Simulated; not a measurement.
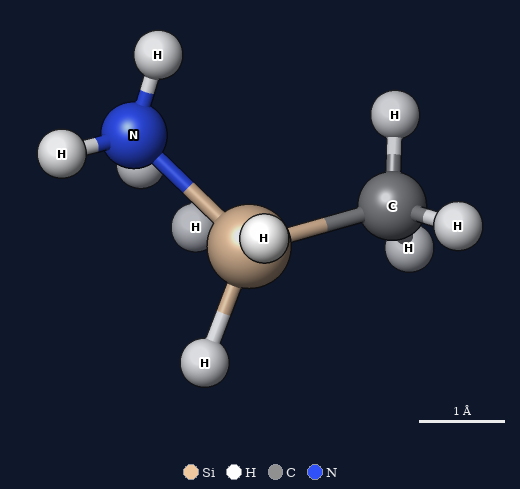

Fig. 1: The structure as given in the input (ball-and-stick view, seen at a tilt).

## Run report: CH$_{9}$NSi, molecular dynamics (part 1 of 5)

- system: CH$_{9}$NSi
- method: RKS PBE0/6-31G*

It belongs to a series of runs on one base structure; here: dynamics from the highest image of the converged band.

Input file:
```yaml
crystal:
  periodic: [false, false, false]
  atoms:
    - { symbol: Si, position_ang: [-0.023915, -0.410606, -0.399647] }
    - { symbol: H, position_ang: [-1.09353, -0.660948, 1.210884] }
    - { symbol: H, position_ang: [1.101592, -0.406313, -1.420391] }
    - { symbol: C, position_ang: [-0.488222, 1.408356, -0.283149] }
    - { symbol: H, position_ang: [-1.546344, 1.524595, -0.036001] }
    - { symbol: H, position_ang: [0.083987, 1.888501, 0.520119] }
    - { symbol: H, position_ang: [-0.258774, 1.934108, -1.216372] }
    - { symbol: H, position_ang: [-0.948525, -1.412564, -0.98846] }
    - { symbol: "N", position_ang: [1.049635, -1.131011, 0.994499] }
    - { symbol: H, position_ang: [1.428768, -2.062954, 0.828948] }
    - { symbol: H, position_ang: [1.784355, -0.52127, 1.351397] }
    - { symbol: H, position_ang: [-0.028225, -1.039894, 1.518474] }
basis:
  gaussian: { orbitals: "6-31G*" }
hamiltonian:
  xc: pbe0
md:
  timestep: 0.5
  n_steps: 200
  ensemble: nve
  temperature: 300.0
  initial_velocities: maxwell_boltzmann
  seed: 5643
```

Machine: 1 thread of AMD EPYC (Zen 5), 32 GiB of memory available, shared host.

Launched with:
```bash
dft run input.yaml --threads 1 --pin off --max-ram 2048MiB --backend cpu --events-out ev --progress --plain --runs-dir out
```

The program's output:
```
Engine: dft, x86_64-unknown-linux-gnu
Functional definition: PBE0
  parameter a = 0.25
  parameter kappa = 0.804
  parameter beta = 0.06672455060314922
  exchange = (1 - a)*pbe_x(kappa = kappa, mu = beta*pi^2/3) + a*exact_x
  correlation = pbe_c(beta = beta)
809 factors; integrals over basis functions are off by at most 5.2e-4 eV
mean field evaluation 1: about -10536.3002 eV, gradient 5.3e1 eV
mean field evaluation 2: about -10533.3196 eV, gradient 6.3e1 eV
mean field evaluation 4: about -10542.0958 eV, gradient 2.5e0 eV
mean field evaluation 8: about -10542.1208 eV, gradient 4.5e-2 eV
mean field -10542.12084569 eV, -387.4157953730 hartree, gradient 7.2e-5 eV, S^2 0.000000; 0 other end points of the search recorded, 0 dependent functions left out
the calculation of the forces begins
reference -10542.12086737 eV, -387.4157961698 hartree; 18, 18 occupied and 49, 49 virtual orbitals, 809 factors
md step     0: t =     0.00 fs  T =   300.0 K  F+E_penalty+E_count = -10542.12084569 eV  E_kin = 0.387780 eV  conserved = -10541.73306569 eV  (23 SCF iters)
these checks for a lower state are left out or cut short: starts, cluster_reference, orbital_swaps, neighbouring_geometries, increment
809 factors; integrals over basis functions are off by at most 5.2e-4 eV
mean field evaluation 16: about -10542.0918 eV, gradient 1.1e0 eV
mean field -10542.10608515 eV, -387.4152529331 hartree, gradient 6.7e-5 eV, S^2 0.000000; 0 other end points of the search recorded, 0 dependent functions left out
the calculation of the forces begins
reference -10542.10610686 eV, -387.4152537311 hartree; 18, 18 occupied and 49, 49 virtual orbitals, 809 factors
md step     1: t =     0.50 fs  T =   288.9 K  F+E_penalty+E_count = -10542.10608515 eV  E_kin = 0.373423 eV  conserved = -10541.73266247 eV  (24 SCF iters)
[... from here on the SCF iterations and repeated set-up lines of each step are left out, up to the last step ...]
md step     2: t =     1.00 fs  T =   259.2 K  F+E_penalty+E_count = -10542.06691047 eV  E_kin = 0.335088 eV  conserved = -10541.73182248 eV  (24 SCF iters)
md step     3: t =     1.50 fs  T =   220.7 K  F+E_penalty+E_count = -10542.01614919 eV  E_kin = 0.285277 eV  conserved = -10541.73087186 eV  (24 SCF iters)
md step     4: t =     2.00 fs  T =   184.4 K  F+E_penalty+E_count = -10541.96846685 eV  E_kin = 0.238300 eV  conserved = -10541.73016674 eV  (22 SCF iters)
md step     5: t =     2.50 fs  T =   158.5 K  F+E_penalty+E_count = -10541.93480051 eV  E_kin = 0.204857 eV  conserved = -10541.72994351 eV  (22 SCF iters)
md step     6: t =     3.00 fs  T =   145.8 K  F+E_penalty+E_count = -10541.91868532 eV  E_kin = 0.188483 eV  conserved = -10541.73020251 eV  (22 SCF iters)
md step     7: t =     3.50 fs  T =   143.4 K  F+E_penalty+E_count = -10541.91616378 eV  E_kin = 0.185422 eV  conserved = -10541.73074134 eV  (22 SCF iters)
md step     8: t =     4.00 fs  T =   145.1 K  F+E_penalty+E_count = -10541.91883011 eV  E_kin = 0.187533 eV  conserved = -10541.73129726 eV  (24 SCF iters)
md step     9: t =     4.50 fs  T =   144.1 K  F+E_penalty+E_count = -10541.91794846 eV  E_kin = 0.186289 eV  conserved = -10541.73165921 eV  (24 SCF iters)
md step    10: t =     5.00 fs  T =   136.3 K  F+E_penalty+E_count = -10541.90790151 eV  E_kin = 0.176210 eV  conserved = -10541.73169149 eV  (24 SCF iters)
md step    11: t =     5.50 fs  T =   121.5 K  F+E_penalty+E_count = -10541.88841481 eV  E_kin = 0.157075 eV  conserved = -10541.73133975 eV  (24 SCF iters)
md step    12: t =     6.00 fs  T =   104.1 K  F+E_penalty+E_count = -10541.86529492 eV  E_kin = 0.134601 eV  conserved = -10541.73069379 eV  (24 SCF iters)
md step    13: t =     6.50 fs  T =    91.9 K  F+E_penalty+E_count = -10541.84878655 eV  E_kin = 0.118738 eV  conserved = -10541.73004866 eV  (23 SCF iters)
md step    14: t =     7.00 fs  T =    92.1 K  F+E_penalty+E_count = -10541.84888305 eV  E_kin = 0.119075 eV  conserved = -10541.72980791 eV  (22 SCF iters)
md step    15: t =     7.50 fs  T =   107.6 K  F+E_penalty+E_count = -10541.86924525 eV  E_kin = 0.139042 eV  conserved = -10541.73020311 eV  (22 SCF iters)
md step    16: t =     8.00 fs  T =   133.6 K  F+E_penalty+E_count = -10541.90382685 eV  E_kin = 0.172744 eV  conserved = -10541.73108286 eV  (24 SCF iters)
md step    17: t =     8.50 fs  T =   160.3 K  F+E_penalty+E_count = -10541.93916702 eV  E_kin = 0.207151 eV  conserved = -10541.73201560 eV  (24 SCF iters)
md step    18: t =     9.00 fs  T =   176.6 K  F+E_penalty+E_count = -10541.96090499 eV  E_kin = 0.228323 eV  conserved = -10541.73258155 eV  (24 SCF iters)
md step    19: t =     9.50 fs  T =   176.2 K  F+E_penalty+E_count = -10541.96029021 eV  E_kin = 0.227722 eV  conserved = -10541.73256802 eV  (24 SCF iters)
md step    20: t =    10.00 fs  T =   159.1 K  F+E_penalty+E_count = -10541.93761077 eV  E_kin = 0.205611 eV  conserved = -10541.73200016 eV  (24 SCF iters)
md step    21: t =    10.50 fs  T =   132.1 K  F+E_penalty+E_count = -10541.90184989 eV  E_kin = 0.170748 eV  conserved = -10541.73110162 eV  (24 SCF iters)
md step    22: t =    11.00 fs  T =   105.9 K  F+E_penalty+E_count = -10541.86714253 eV  E_kin = 0.136922 eV  conserved = -10541.73022054 eV  (24 SCF iters)
md step    23: t =    11.50 fs  T =    91.0 K  F+E_penalty+E_count = -10541.84731819 eV  E_kin = 0.117630 eV  conserved = -10541.72968835 eV  (25 SCF iters)
md step    24: t =    12.00 fs  T =    93.7 K  F+E_penalty+E_count = -10541.85077688 eV  E_kin = 0.121120 eV  conserved = -10541.72965693 eV  (24 SCF iters)
md step    25: t =    12.50 fs  T =   114.5 K  F+E_penalty+E_count = -10541.87811130 eV  E_kin = 0.148063 eV  conserved = -10541.73004791 eV  (24 SCF iters)
md step    26: t =    13.00 fs  T =   149.0 K  F+E_penalty+E_count = -10541.92324571 eV  E_kin = 0.192600 eV  conserved = -10541.73064593 eV  (24 SCF iters)
md step    27: t =    13.50 fs  T =   190.0 K  F+E_penalty+E_count = -10541.97677029 eV  E_kin = 0.245547 eV  conserved = -10541.73122352 eV  (24 SCF iters)
md step    28: t =    14.00 fs  T =   230.6 K  F+E_penalty+E_count = -10542.02960702 eV  E_kin = 0.298010 eV  conserved = -10541.73159750 eV  (24 SCF iters)
md step    29: t =    14.50 fs  T =   266.4 K  F+E_penalty+E_count = -10542.07602349 eV  E_kin = 0.344382 eV  conserved = -10541.73164133 eV  (25 SCF iters)
md step    30: t =    15.00 fs  T =   297.3 K  F+E_penalty+E_count = -10542.11563728 eV  E_kin = 0.384305 eV  conserved = -10541.73133203 eV  (24 SCF iters)
md step    31: t =    15.50 fs  T =   327.1 K  F+E_penalty+E_count = -10542.15365192 eV  E_kin = 0.422812 eV  conserved = -10541.73083971 eV  (25 SCF iters)
md step    32: t =    16.00 fs  T =   361.7 K  F+E_penalty+E_count = -10542.19812806 eV  E_kin = 0.467584 eV  conserved = -10541.73054378 eV  (25 SCF iters)
md step    33: t =    16.50 fs  T =   405.0 K  F+E_penalty+E_count = -10542.25430273 eV  E_kin = 0.523464 eV  conserved = -10541.73083837 eV  (25 SCF iters)
md step    34: t =    17.00 fs  T =   454.3 K  F+E_penalty+E_count = -10542.31898380 eV  E_kin = 0.587204 eV  conserved = -10541.73177979 eV  (25 SCF iters)
md step    35: t =    17.50 fs  T =   500.7 K  F+E_penalty+E_count = -10542.38011245 eV  E_kin = 0.647255 eV  conserved = -10541.73285794 eV  (25 SCF iters)
md step    36: t =    18.00 fs  T =   534.9 K  F+E_penalty+E_count = -10542.42452831 eV  E_kin = 0.691350 eV  conserved = -10541.73317858 eV  (25 SCF iters)
md step    37: t =    18.50 fs  T =   555.9 K  F+E_penalty+E_count = -10542.45075752 eV  E_kin = 0.718583 eV  conserved = -10541.73217453 eV  (24 SCF iters)
md step    38: t =    19.00 fs  T =   576.8 K  F+E_penalty+E_count = -10542.47604918 eV  E_kin = 0.745543 eV  conserved = -10541.73050628 eV  (24 SCF iters)
md step    39: t =    19.50 fs  T =   615.8 K  F+E_penalty+E_count = -10542.52578630 eV  E_kin = 0.796024 eV  conserved = -10541.72976190 eV  (25 SCF iters)
md step    40: t =    20.00 fs  T =   681.2 K  F+E_penalty+E_count = -10542.61109006 eV  E_kin = 0.880547 eV  conserved = -10541.73054348 eV  (24 SCF iters)
md step    41: t =    20.50 fs  T =   764.8 K  F+E_penalty+E_count = -10542.72035820 eV  E_kin = 0.988527 eV  conserved = -10541.73183156 eV  (24 SCF iters)
md step    42: t =    21.00 fs  T =   851.4 K  F+E_penalty+E_count = -10542.83315959 eV  E_kin = 1.100556 eV  conserved = -10541.73260350 eV  (24 SCF iters)
md step    43: t =    21.50 fs  T =   930.6 K  F+E_penalty+E_count = -10542.93558148 eV  E_kin = 1.202836 eV  conserved = -10541.73274546 eV  (24 SCF iters)
md step    44: t =    22.00 fs  T =   998.6 K  F+E_penalty+E_count = -10543.02333606 eV  E_kin = 1.290787 eV  conserved = -10541.73254914 eV  (24 SCF iters)
md step    45: t =    22.50 fs  T =  1056.7 K  F+E_penalty+E_count = -10543.09811099 eV  E_kin = 1.365879 eV  conserved = -10541.73223222 eV  (24 SCF iters)
md step    46: t =    23.00 fs  T =  1108.1 K  F+E_penalty+E_count = -10543.16420546 eV  E_kin = 1.432312 eV  conserved = -10541.73189348 eV  (24 SCF iters)
md step    47: t =    23.50 fs  T =  1156.7 K  F+E_penalty+E_count = -10543.22674703 eV  E_kin = 1.495149 eV  conserved = -10541.73159840 eV  (24 SCF iters)
md step    48: t =    24.00 fs  T =  1206.1 K  F+E_penalty+E_count = -10543.29045197 eV  E_kin = 1.559007 eV  conserved = -10541.73144540 eV  (24 SCF iters)
md step    49: t =    24.50 fs  T =  1258.1 K  F+E_penalty+E_count = -10543.35790221 eV  E_kin = 1.626283 eV  conserved = -10541.73161940 eV  (27 SCF iters)
md step    50: t =    25.00 fs  T =  1310.8 K  F+E_penalty+E_count = -10543.42672897 eV  E_kin = 1.694404 eV  conserved = -10541.73232523 eV  (26 SCF iters)
md step    51: t =    25.50 fs  T =  1356.7 K  F+E_penalty+E_count = -10543.48705078 eV  E_kin = 1.753610 eV  conserved = -10541.73344030 eV  (26 SCF iters)
md step    52: t =    26.00 fs  T =  1385.0 K  F+E_penalty+E_count = -10543.52436780 eV  E_kin = 1.790305 eV  conserved = -10541.73406268 eV  (26 SCF iters)
md step    53: t =    26.50 fs  T =  1392.8 K  F+E_penalty+E_count = -10543.53334305 eV  E_kin = 1.800393 eV  conserved = -10541.73294997 eV  (26 SCF iters)
md step    54: t =    27.00 fs  T =  1395.0 K  F+E_penalty+E_count = -10543.53380900 eV  E_kin = 1.803186 eV  conserved = -10541.73062322 eV  (27 SCF iters)
md step    55: t =    27.50 fs  T =  1415.9 K  F+E_penalty+E_count = -10543.56017894 eV  E_kin = 1.830149 eV  conserved = -10541.73003029 eV  (27 SCF iters)
md step    56: t =    28.00 fs  T =  1460.9 K  F+E_penalty+E_count = -10543.62050074 eV  E_kin = 1.888298 eV  conserved = -10541.73220258 eV  (27 SCF iters)
md step    57: t =    28.50 fs  T =  1507.7 K  F+E_penalty+E_count = -10543.68316380 eV  E_kin = 1.948863 eV  conserved = -10541.73430033 eV  (27 SCF iters)
md step    58: t =    29.00 fs  T =  1532.7 K  F+E_penalty+E_count = -10543.71537177 eV  E_kin = 1.981117 eV  conserved = -10541.73425498 eV  (27 SCF iters)
md step    59: t =    29.50 fs  T =  1532.9 K  F+E_penalty+E_count = -10543.71422911 eV  E_kin = 1.981430 eV  conserved = -10541.73279896 eV  (24 SCF iters)
md step    60: t =    30.00 fs  T =  1522.3 K  F+E_penalty+E_count = -10543.69910151 eV  E_kin = 1.967698 eV  conserved = -10541.73140362 eV  (27 SCF iters)
md step    61: t =    30.50 fs  T =  1516.0 K  F+E_penalty+E_count = -10543.69040076 eV  E_kin = 1.959614 eV  conserved = -10541.73078683 eV  (27 SCF iters)
md step    62: t =    31.00 fs  T =  1521.5 K  F+E_penalty+E_count = -10543.69766481 eV  E_kin = 1.966736 eV  conserved = -10541.73092839 eV  (27 SCF iters)
md step    63: t =    31.50 fs  T =  1537.3 K  F+E_penalty+E_count = -10543.71869955 eV  E_kin = 1.987124 eV  conserved = -10541.73157582 eV  (27 SCF iters)
md step    64: t =    32.00 fs  T =  1555.3 K  F+E_penalty+E_count = -10543.74300207 eV  E_kin = 2.010441 eV  conserved = -10541.73256127 eV  (27 SCF iters)
md step    65: t =    32.50 fs  T =  1563.5 K  F+E_penalty+E_count = -10543.75470172 eV  E_kin = 2.020935 eV  conserved = -10541.73376650 eV  (27 SCF iters)
md step    66: t =    33.00 fs  T =  1547.7 K  F+E_penalty+E_count = -10543.73536789 eV  E_kin = 2.000549 eV  conserved = -10541.73481875 eV  (27 SCF iters)
md step    67: t =    33.50 fs  T =  1497.9 K  F+E_penalty+E_count = -10543.67092113 eV  E_kin = 1.936137 eV  conserved = -10541.73478387 eV  (27 SCF iters)
md step    68: t =    34.00 fs  T =  1418.5 K  F+E_penalty+E_count = -10543.56614259 eV  E_kin = 1.833561 eV  conserved = -10541.73258143 eV  (27 SCF iters)
md step    69: t =    34.50 fs  T =  1338.0 K  F+E_penalty+E_count = -10543.45838364 eV  E_kin = 1.729439 eV  conserved = -10541.72894474 eV  (27 SCF iters)
md step    70: t =    35.00 fs  T =  1296.1 K  F+E_penalty+E_count = -10543.40279864 eV  E_kin = 1.675369 eV  conserved = -10541.72742983 eV  (27 SCF iters)
md step    71: t =    35.50 fs  T =  1308.5 K  F+E_penalty+E_count = -10543.42129585 eV  E_kin = 1.691312 eV  conserved = -10541.72998422 eV  (27 SCF iters)
md step    72: t =    36.00 fs  T =  1348.4 K  F+E_penalty+E_count = -10543.47653949 eV  E_kin = 1.742917 eV  conserved = -10541.73362293 eV  (27 SCF iters)
md step    73: t =    36.50 fs  T =  1375.1 K  F+E_penalty+E_count = -10543.51262087 eV  E_kin = 1.777500 eV  conserved = -10541.73512044 eV  (27 SCF iters)
md step    74: t =    37.00 fs  T =  1368.2 K  F+E_penalty+E_count = -10543.50284775 eV  E_kin = 1.768531 eV  conserved = -10541.73431703 eV  (27 SCF iters)
md step    75: t =    37.50 fs  T =  1333.5 K  F+E_penalty+E_count = -10543.45614546 eV  E_kin = 1.723691 eV  conserved = -10541.73245426 eV  (24 SCF iters)
md step    76: t =    38.00 fs  T =  1291.5 K  F+E_penalty+E_count = -10543.39990183 eV  E_kin = 1.669333 eV  conserved = -10541.73056895 eV  (24 SCF iters)
md step    77: t =    38.50 fs  T =  1264.1 K  F+E_penalty+E_count = -10543.36324027 eV  E_kin = 1.633922 eV  conserved = -10541.72931837 eV  (24 SCF iters)
md step    78: t =    39.00 fs  T =  1266.1 K  F+E_penalty+E_count = -10543.36574440 eV  E_kin = 1.636613 eV  conserved = -10541.72913142 eV  (24 SCF iters)
md step    79: t =    39.50 fs  T =  1299.9 K  F+E_penalty+E_count = -10543.41034932 eV  E_kin = 1.680190 eV  conserved = -10541.73015937 eV  (25 SCF iters)
md step    80: t =    40.00 fs  T =  1353.0 K  F+E_penalty+E_count = -10543.48109881 eV  E_kin = 1.748939 eV  conserved = -10541.73215978 eV  (24 SCF iters)
md step    81: t =    40.50 fs  T =  1402.6 K  F+E_penalty+E_count = -10543.54745369 eV  E_kin = 1.813032 eV  conserved = -10541.73442140 eV  (24 SCF iters)
md step    82: t =    41.00 fs  T =  1424.0 K  F+E_penalty+E_count = -10543.57630884 eV  E_kin = 1.840630 eV  conserved = -10541.73567837 eV  (23 SCF iters)
md step    83: t =    41.50 fs  T =  1406.1 K  F+E_penalty+E_count = -10543.55206157 eV  E_kin = 1.817579 eV  conserved = -10541.73448286 eV  (23 SCF iters)
md step    84: t =    42.00 fs  T =  1365.9 K  F+E_penalty+E_count = -10543.49666382 eV  E_kin = 1.765626 eV  conserved = -10541.73103788 eV  (23 SCF iters)
md step    85: t =    42.50 fs  T =  1341.7 K  F+E_penalty+E_count = -10543.46290521 eV  E_kin = 1.734303 eV  conserved = -10541.72860225 eV  (24 SCF iters)
md step    86: t =    43.00 fs  T =  1359.5 K  F+E_penalty+E_count = -10543.48702630 eV  E_kin = 1.757347 eV  conserved = -10541.72967950 eV  (24 SCF iters)
md step    87: t =    43.50 fs  T =  1409.8 K  F+E_penalty+E_count = -10543.55450621 eV  E_kin = 1.822346 eV  conserved = -10541.73216065 eV  (24 SCF iters)
md step    88: t =    44.00 fs  T =  1465.5 K  F+E_penalty+E_count = -10543.62761300 eV  E_kin = 1.894297 eV  conserved = -10541.73331609 eV  (24 SCF iters)
md step    89: t =    44.50 fs  T =  1510.0 K  F+E_penalty+E_count = -10543.68498520 eV  E_kin = 1.951833 eV  conserved = -10541.73315215 eV  (24 SCF iters)
md step    90: t =    45.00 fs  T =  1541.6 K  F+E_penalty+E_count = -10543.72542059 eV  E_kin = 1.992705 eV  conserved = -10541.73271542 eV  (24 SCF iters)
md step    91: t =    45.50 fs  T =  1563.9 K  F+E_penalty+E_count = -10543.75395653 eV  E_kin = 2.021502 eV  conserved = -10541.73245453 eV  (24 SCF iters)
md step    92: t =    46.00 fs  T =  1579.8 K  F+E_penalty+E_count = -10543.77429965 eV  E_kin = 2.042022 eV  conserved = -10541.73227783 eV  (24 SCF iters)
md step    93: t =    46.50 fs  T =  1591.4 K  F+E_penalty+E_count = -10543.78910114 eV  E_kin = 2.057035 eV  conserved = -10541.73206594 eV  (24 SCF iters)
md step    94: t =    47.00 fs  T =  1600.8 K  F+E_penalty+E_count = -10543.80119338 eV  E_kin = 2.069244 eV  conserved = -10541.73194987 eV  (25 SCF iters)
md step    95: t =    47.50 fs  T =  1608.6 K  F+E_penalty+E_count = -10543.81156351 eV  E_kin = 2.079287 eV  conserved = -10541.73227625 eV  (24 SCF iters)
md step    96: t =    48.00 fs  T =  1610.3 K  F+E_penalty+E_count = -10543.81470488 eV  E_kin = 2.081491 eV  conserved = -10541.73321375 eV  (24 SCF iters)
md step    97: t =    48.50 fs  T =  1596.2 K  F+E_penalty+E_count = -10543.79737099 eV  E_kin = 2.063252 eV  conserved = -10541.73411869 eV  (25 SCF iters)
md step    98: t =    49.00 fs  T =  1559.4 K  F+E_penalty+E_count = -10543.74919512 eV  E_kin = 2.015647 eV  conserved = -10541.73354771 eV  (24 SCF iters)
md step    99: t =    49.50 fs  T =  1509.7 K  F+E_penalty+E_count = -10543.68261565 eV  E_kin = 1.951484 eV  conserved = -10541.73113187 eV  (24 SCF iters)
md step   100: t =    50.00 fs  T =  1473.7 K  F+E_penalty+E_count = -10543.63446745 eV  E_kin = 1.904926 eV  conserved = -10541.72954122 eV  (24 SCF iters)
md step   101: t =    50.50 fs  T =  1466.9 K  F+E_penalty+E_count = -10543.62725226 eV  E_kin = 1.896065 eV  conserved = -10541.73118687 eV  (24 SCF iters)
md step   102: t =    51.00 fs  T =  1472.5 K  F+E_penalty+E_count = -10543.63727929 eV  E_kin = 1.903390 eV  conserved = -10541.73388894 eV  (24 SCF iters)
md step   103: t =    51.50 fs  T =  1461.8 K  F+E_penalty+E_count = -10543.62398301 eV  E_kin = 1.889469 eV  conserved = -10541.73451351 eV  (24 SCF iters)
md step   104: t =    52.00 fs  T =  1425.0 K  F+E_penalty+E_count = -10543.57487978 eV  E_kin = 1.841906 eV  conserved = -10541.73297404 eV  (24 SCF iters)
md step   105: t =    52.50 fs  T =  1376.6 K  F+E_penalty+E_count = -10543.51023220 eV  E_kin = 1.779344 eV  conserved = -10541.73088790 eV  (24 SCF iters)
md step   106: t =    53.00 fs  T =  1339.1 K  F+E_penalty+E_count = -10543.46053012 eV  E_kin = 1.730974 eV  conserved = -10541.72955616 eV  (24 SCF iters)
md step   107: t =    53.50 fs  T =  1328.1 K  F+E_penalty+E_count = -10543.44611019 eV  E_kin = 1.716670 eV  conserved = -10541.72944012 eV  (24 SCF iters)
md step   108: t =    54.00 fs  T =  1345.1 K  F+E_penalty+E_count = -10543.46898853 eV  E_kin = 1.738613 eV  conserved = -10541.73037553 eV  (24 SCF iters)
md step   109: t =    54.50 fs  T =  1379.2 K  F+E_penalty+E_count = -10543.51466624 eV  E_kin = 1.782722 eV  conserved = -10541.73194422 eV  (24 SCF iters)
md step   110: t =    55.00 fs  T =  1411.7 K  F+E_penalty+E_count = -10543.55854126 eV  E_kin = 1.824827 eV  conserved = -10541.73371437 eV  (24 SCF iters)
md step   111: t =    55.50 fs  T =  1422.0 K  F+E_penalty+E_count = -10543.57330580 eV  E_kin = 1.838126 eV  conserved = -10541.73517952 eV  (24 SCF iters)
md step   112: t =    56.00 fs  T =  1394.5 K  F+E_penalty+E_count = -10543.53798373 eV  E_kin = 1.802494 eV  conserved = -10541.73549015 eV  (24 SCF iters)
```

Cost: the PBE0/6-31G* dynamics run behind this (12 atoms in its input) took 4.3 min of wall time on one thread of AMD EPYC 9R45 (Zen 5). The machine was shared, and the program was a development build.
